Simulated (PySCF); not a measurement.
# C9H25N3Si (SiH(NHiPr)3): what the fields show

Input file:

```
{"job": {"kind": "nmr", "xc": "PBE0", "basis": "pcSseg-1"}, "charge": 0, "multiplicity": 1}
Si    -0.005594    -0.006938    -0.423132
H     -0.010477    -0.009373     1.081830
N      1.615671    -0.018447    -1.036674
C      2.805240     0.567855    -0.443538
C      3.397075    -0.306412     0.662091
C      2.519820     1.976739     0.061027
H      1.809175    -0.818472    -1.629383
H      3.566025     0.658031    -1.241843
H      2.688544    -0.394147     1.501582
H      4.340264     0.109736     1.051556
H      3.601835    -1.321687     0.288365
H      1.760760     1.965660     0.860327
H      3.429914     2.437097     0.474427
H      2.145401     2.617582    -0.750827
N     -0.802412     1.403822    -1.039643
C     -1.893106     2.152575    -0.440493
C     -1.409906     3.127223     0.633610
C     -2.958068     1.211450     0.108205
H     -0.208782     1.961871    -1.643916
H     -2.370414     2.748423    -1.241575
H     -0.959119     2.576663     1.475307
H     -2.235053     3.742104     1.028697
H     -0.643575     3.806063     0.228336
H     -2.552767     0.581978     0.917305
H     -3.806161     1.778080     0.521520
H     -3.337391     0.544024    -0.679606
N     -0.824328    -1.403090    -1.044306
C     -0.919631    -2.727060    -0.454389
C     -1.994677    -2.806882     0.629438
C      0.433828    -3.181726     0.077612
H     -1.600275    -1.170066    -1.654470
H     -1.203906    -3.431870    -1.258500
H     -1.735416    -2.150720     1.476068
H     -2.111996    -3.833206     1.013171
H     -2.968636    -2.476543     0.236269
H      0.785901    -2.518592     0.884758
H      0.370428    -4.199825     0.490035
H      1.192346    -3.176709    -0.718933
```

Run with:

```sh
OMP_NUM_THREADS=2 python probes_run.py task.json out
```

Geometry: PBE0-D3(BJ)/def2-SVP.

All numbers below come from PySCF, PBE0/pcSseg-1, SCF density, gas phase, non-relativistic.

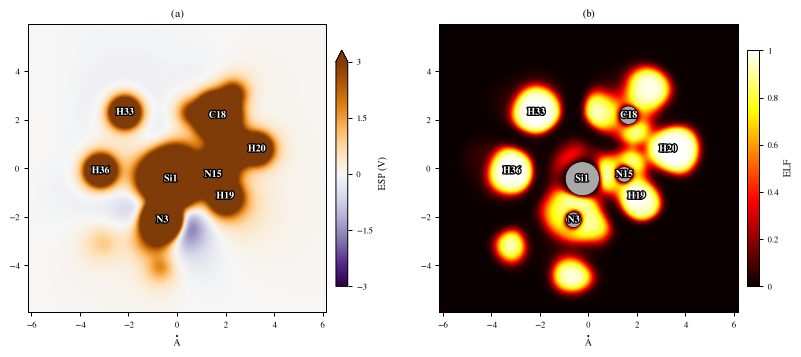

Figure 1. (a) electrostatic potential; (b) ELF on the plane of atoms N3, Si1 and N15. Grey discs cover the atomic cores in the ELF map.

What do the fields say about this system?

Atoms in the plane: Si, N, C and H.
Si–N (1.73 Å): the ELF peaks at about 0.90 between the atoms; a polar covalent bond.
N–H (1.01 Å): the ELF climbs to about 1 towards the hydrogen, as it does in any bond to H (an ordinary covalent bond to hydrogen).
The ELF also peaks beside N3, away from the bonds: lone-pair regions.
In this plane, outside the dense part of the molecule, the potential is most negative (−1.6 V) near N3 and N15.

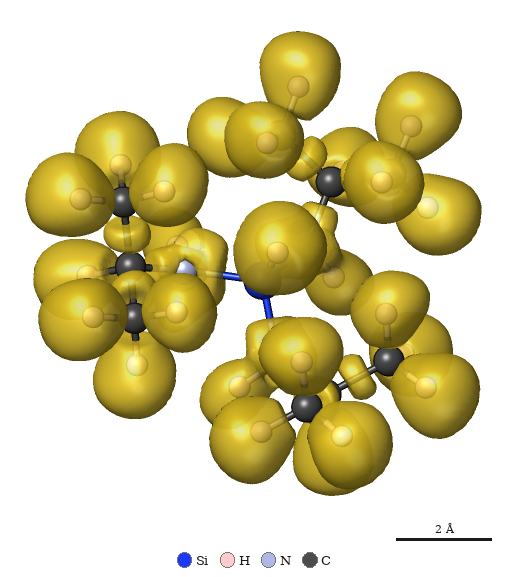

Figure 2. Isosurface of the ELF at 0.75 (yellow), seen at a tilt. Core shells and regions of very low density are left out.

Describe the localisation domains.

The ELF exceeds this value in six regions between bonded C–C atoms (shared pairs), 22 regions around hydrogen nuclei and three joined regions spread over several atoms (H, N), in which their bonds and any lone pairs are merged. Profiles from the grid: C–N (1.45 Å): the ELF peaks at about 0.95 between the atoms, as expected for a covalent bond. C–C (1.52 Å): the ELF peaks at about 0.95 between the atoms (localised, covalent bonding).

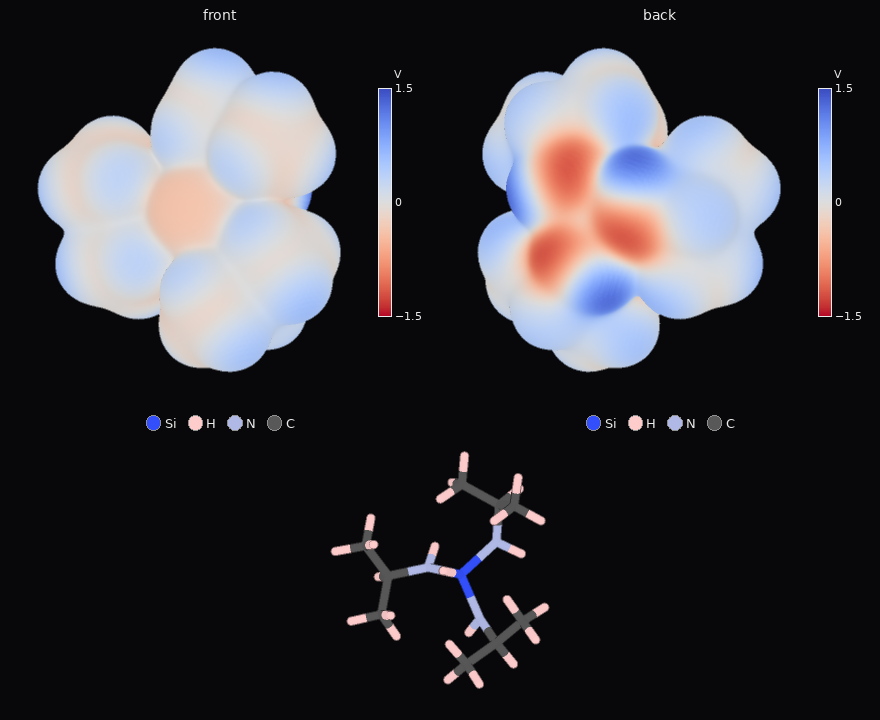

Figure 3. The molecular electrostatic potential painted on the density surface at 0.002 e/bohr³, seen from the front and from behind; red is negative and blue positive. The bare structure is drawn below in the same view.

Describe the electrostatic potential map.

The most negative region (about −1.1 V) lies over N3, N15 and N27, the most positive (about +1.2 V) over H7, H19 and H31.

How polar is the molecule by this calculation?

Its dipole moment is 0.30 D.

Cost: the PBE0/pcSseg-1 NMR shielding run behind this (38 atoms in its input) took 1.9 min of wall time on 2 threads of Intel Xeon Platinum 8375C, with a peak memory of 2.8 GiB. The host was shared, so the time is rough.
